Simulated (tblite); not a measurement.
# Run report: CH10FPSi3, frequency calculation

- system: CH10FPSi3
- method: GFN2-xTB harmonic vibrations, gas phase (tblite 0.8.0)

It belongs to a series of runs on one base structure; here: H on Si replaced by CH2SiH3.

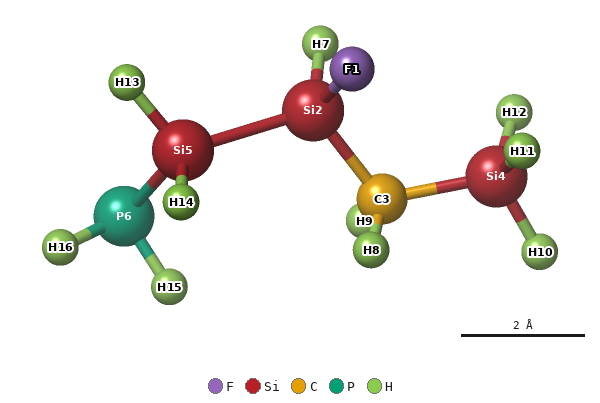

Fig. 1: The structure as given in the input (ball-and-stick view, seen at a tilt; atoms are numbered from 1 in the order of the input). Bond lengths as drawn: C–H 1.09 Å, C–Si 1.90 to 1.91 Å, F–Si 1.62 Å, H–P 1.38 Å, H–Si 1.46 to 1.47 Å, P–Si 2.25 Å and Si–Si 2.31 Å.

Input:
```
{"job": {"kind": "ir", "xc": "GFN2-xTB", "basis": "xTB"}, "charge": 0, "multiplicity": 1}
F     -0.528328    -1.969997     1.348284
Si     0.009761    -1.033842     0.137753
C     -1.137920     0.476256     0.051394
Si    -3.007030     0.106620     0.125249
Si     2.189546    -0.509636     0.711402
P      3.028192     0.900043    -0.822843
H     -0.196040    -1.903806    -1.019443
H     -0.895154     1.156483     0.870198
H     -0.920043     1.026157    -0.864893
H     -3.727285     1.383910     0.069812
H     -3.323173    -0.576841     1.377489
H     -3.384901    -0.720892    -1.021750
H      3.115957    -1.651182     0.696238
H      2.326038     0.073096     2.059320
H      2.311789     1.999316    -0.388741
H      4.130993     1.253260    -0.073397
```

The first line tells a small driver script what to run in tblite; the rest is the geometry in Å.

Hardware: 1 CPU thread, shared host.

Launched with:
```bash
OMP_NUM_THREADS=1 python <driver script> task.json out
```

What the program printed:
```
mode    cm-1     km/mol
  1      15.4      2.03
  2      34.6      0.67
  3      59.6      0.45
  4      99.6     11.52
  5     109.5      1.99
  6     111.1      0.19
  7     152.4      5.23
  8     178.5      9.55
  9     221.2     15.40
 10     355.1     23.20
 11     428.0      6.10
 12     487.8     22.98
 13     491.6     22.23
 14     523.4     35.06
 15     530.3      8.39
 16     591.5    630.17
 17     616.5     70.53
 18     647.4     46.25
 19     678.6     47.53
 20     685.7     40.54
 21     704.9    129.44
 22     719.2     98.08
 23     765.1     17.99
 24     784.5    241.28
 25     788.5    582.91
 26     788.9    164.01
 27     805.2    180.23
 28     827.2    206.16
 29    1019.9      3.05
 30    1141.2    126.39
 31    1154.8     11.59
 32    1453.5      0.16
 33    2148.0    207.02
 34    2192.8    188.21
 35    2233.0    302.95
 36    2245.0    147.15
 37    2263.3    455.02
 38    2288.1    272.69
 39    2313.1    143.16
 40    2407.6    142.29
 41    2958.6     32.23
 42    2978.5     15.25
```

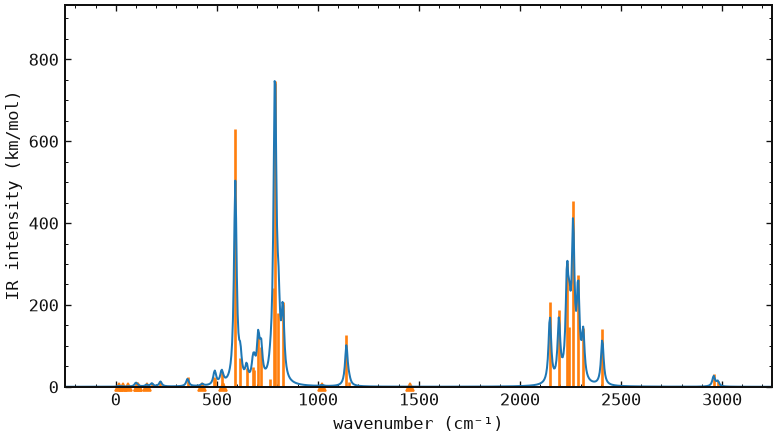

Fig. 2: Harmonic infrared spectrum, unscaled: sticks (degenerate modes added up, dark ones marked on the axis) with a Lorentzian envelope of 16 cm⁻¹ full width, scaled to the tallest stick. 42 modes from 15 to 2978 cm⁻¹, none imaginary. The strongest line is at 789 cm⁻¹ (747 km/mol).

Summary:

| quantity | value |
| --- | --- |
| outcome | converged |
| total energy | −536.6487 eV |
| zero-point energy | 60.0410 kcal/mol |
| wall time | 0.62 s |
| peak memory | 0.18 GiB |

Hardware used: one thread of Arm Neoverse V2. The machine was shared with other jobs.
